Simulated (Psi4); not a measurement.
# SCAN/def2-TZVPD (density fitting with def2-universal-jkfit, sweep point 3) run of C2H2P− (SMILES C#C[PH-])

Aim: the vertical ionisation energy of C2H2P− at SCAN/def2-TZVPD (density fitting with def2-universal-jkfit, sweep point 3), from 2 runs. 

The results are computed with Psi4 1.11.

3 further runs of the same task are left out: 3 that didn't finish.

## Step 1: The system as given

C2H2P−: 5 atoms, total charge -1, spin state singlet. SMILES: `C#C[PH-]`. The coordinates come from a GFN2-xTB relaxation.

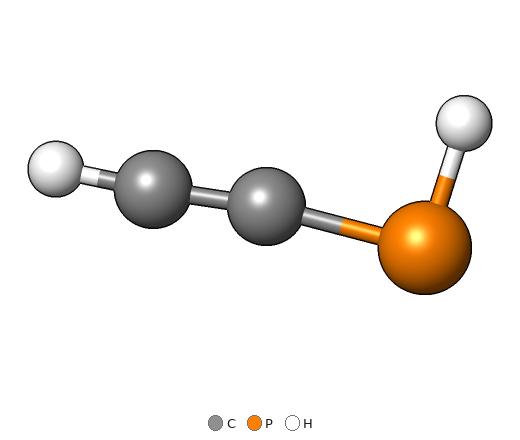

The structure, seen from a chosen angle (carbon grey, phosphorus orange, hydrogen white).

## Step 2: The energy at SCAN/def2-TZVPD (density fitting with def2-universal-jkfit, sweep point 3)

The input, job.in:

```
memory 1600 mb

molecule system {
  -1 1
  C     -1.110730    -0.608500    -0.001080
  C      0.025550    -0.199150     0.075260
  P      1.691230     0.230500     0.271370
  H     -2.112640    -0.917420    -0.100660
  H      1.506590     1.494580    -0.244890
  symmetry c1
}

set globals {
  reference rks
  puream true
  scf_type df
  dft_radial_points 99
  dft_spherical_points 590
  df_basis_scf def2-universal-jkfit
}

energy("scan/def2-TZVPD")
print_variables()
```

Started as:

```bash
$ psi4 -i job.in -o job.out -n 1
```

job.out:

```text
[...]
  Running in c1 symmetry.
[...]
  Nuclear repulsion =   74.092676251280196
[...]
  Multiplicity = 1
[...]
  Nalpha       = 15
  Nbeta        = 15
[...]
    Number of basis functions: 135
[...]
   @DF-RKS iter   1:  -418.19607493060630   -6.87823e-02   7.28279e-03 DIIS/ADIIS
[...]
   @DF-RKS iter  11:  -418.73314157747694   -2.30464e-08   2.76638e-07 DIIS
[...]
    Orbital Energies [Eh]
    ---------------------
    Doubly Occupied:
       1A    -76.527480     2A     -9.838545     3A     -9.814719
       4A     -6.219437     5A     -4.367130     6A     -4.363105
       7A     -4.359372     8A     -0.519000     9A     -0.386492
      10A     -0.298595    11A     -0.171980    12A     -0.093371
      13A     -0.081975    14A     -0.031999    15A      0.046982
[...]
  @DF-RKS Final Energy:  -418.73314157747694
   => Energetics <=
    Nuclear Repulsion Energy =             74.0926762512801957
    One-Electron Energy =                -729.1975532162108493
    Two-Electron Energy =                 271.3693047613034537
    DFT Exchange-Correlation Energy =     -34.9975693738497498
    Empirical Dispersion Energy =           0.0000000000000000
    VV10 Nonlocal Energy =                  0.0000000000000000
    Total Energy =                       -418.7331415774769425
[...]
 Multipole Moments:
 ------------------------------------------------------------------------------------
     Multipole            Electronic (a.u.)      Nuclear  (a.u.)        Total (a.u.)
 ------------------------------------------------------------------------------------
 L = 1.  Multiply by 2.5417464519 to convert [e a0] to [Debye]
 Dipole X            :          2.1937680           -2.7734826           -0.5797145
 Dipole Y            :         -0.3880095            0.3620123           -0.0259973
 Dipole Z            :          0.6100516           -0.7235352           -0.1134836
 Magnitude           :                                                    0.5912895
[...]
```

Run time: 22 s. Hardware: 1 thread of AMD EPYC 9R45 (Zen 5), shared host; peak memory 1.1 GiB.

## Step 3: Doublet neutral C2H2P, same level

The input, calc.inp:

```
memory 1600 mb

molecule geom {
  0 2
  C     -1.110730    -0.608500    -0.001080
  C      0.025550    -0.199150     0.075260
  P      1.691230     0.230500     0.271370
  H     -2.112640    -0.917420    -0.100660
  H      1.506590     1.494580    -0.244890
  symmetry c1
}

set {
  basis def2-TZVPD
  reference uks
  puream true
  scf_type df
  dft_radial_points 99
  dft_spherical_points 590
  df_basis_scf def2-universal-jkfit
  maxiter 150
}

energy("scan")
print_variables()
```

Started as:

```bash
$ psi4 -n 1 calc.inp calc.out
```

calc.out:

```text
[...]
  Running in c1 symmetry.
[...]
  Nuclear repulsion =   74.092676251280196
[...]
  Multiplicity = 2
[...]
  Nalpha       = 15
  Nbeta        = 14
[...]
    Number of basis functions: 135
[...]
   @DF-UKS iter   1:  -418.30212794180585   -1.74835e-01   6.26537e-03 DIIS/ADIIS
[...]
   @DF-UKS iter  13:  -418.68516513445803   -8.53401e-08   6.71263e-07 DIIS
[...]
   @S^2 Observed:                7.828312262E-01
[...]
    Orbital Energies [Eh]
    ---------------------
    Alpha Occupied:
       1A    -76.799874     2A    -10.055421     3A    -10.053024
       4A     -6.488742     5A     -4.637879     6A     -4.634896
       7A     -4.630499     8A     -0.746490     9A     -0.637054
      10A     -0.516450    11A     -0.407289    12A     -0.324316
      13A     -0.314291    14A     -0.259496    15A     -0.220575
    Alpha Virtual:
      16A     -0.026610    17A     -0.000320    18A      0.014448
      19A      0.025594    20A      0.049222    21A      0.064997
      22A      0.098524    23A      0.102924    24A      0.130920
      25A      0.139729    26A      0.142371    27A      0.162904
[...]
  @DF-UKS Final Energy:  -418.68516513445803
   => Energetics <=
    Nuclear Repulsion Energy =             74.0926762512801957
    One-Electron Energy =                -722.1602289600994027
    Two-Electron Energy =                 264.1565902400238883
    DFT Exchange-Correlation Energy =     -34.7742026656626990
    Empirical Dispersion Energy =           0.0000000000000000
    VV10 Nonlocal Energy =                  0.0000000000000000
    Total Energy =                       -418.6851651344580318
[...]
 Multipole Moments:
 ------------------------------------------------------------------------------------
     Multipole            Electronic (a.u.)      Nuclear  (a.u.)        Total (a.u.)
 ------------------------------------------------------------------------------------
 L = 1.  Multiply by 2.5417464519 to convert [e a0] to [Debye]
 Dipole X            :          2.4342209           -2.7734826           -0.3392616
 Dipole Y            :         -0.2629444            0.3620123            0.0990679
 Dipole Z            :          0.6147172           -0.7235352           -0.1088180
 Magnitude           :                                                    0.3698030
[...]
```

It took 45 s on 1 thread of AMD EPYC 9R45 (Zen 5), shared host; peak memory 1.1 GiB.

## Step 4: What came out

At SCAN/def2-TZVPD (density fitting with def2-universal-jkfit, sweep point 3):

| quantity | value |
| --- | --- |
| singlet C2H2P−: total energy | -418.73314 Eh |
| singlet C2H2P−: HOMO energy | 1.28 eV |
| singlet C2H2P−: LUMO energy | 4.38 eV |
| singlet C2H2P−: HOMO–LUMO gap (to an unbound level, set by the basis) | 3.11 eV |
| doublet neutral C2H2P: total energy | -418.68517 Eh |
| doublet neutral C2H2P: dipole moment | 0.94 D |
| doublet neutral C2H2P: HOMO energy (highest over α and β) | -6.00 eV |
| doublet neutral C2H2P: LUMO energy (lowest over α and β) | -3.84 eV |
| doublet neutral C2H2P: ⟨S²⟩ | 0.783 |
| vertical detachment energy (to the doublet neutral) | 1.306 eV |

In words: The vertical ionisation energy comes to 1.31 eV (30 kcal/mol). −ε(HOMO) before ionisation, -1.28 eV, is 2.58 eV below this ionisation energy. The HOMO (singlet C2H2P−) lies at positive energy, 1.28 eV, as semi-local functionals often give for anions; only total energies tell whether the electron is bound.
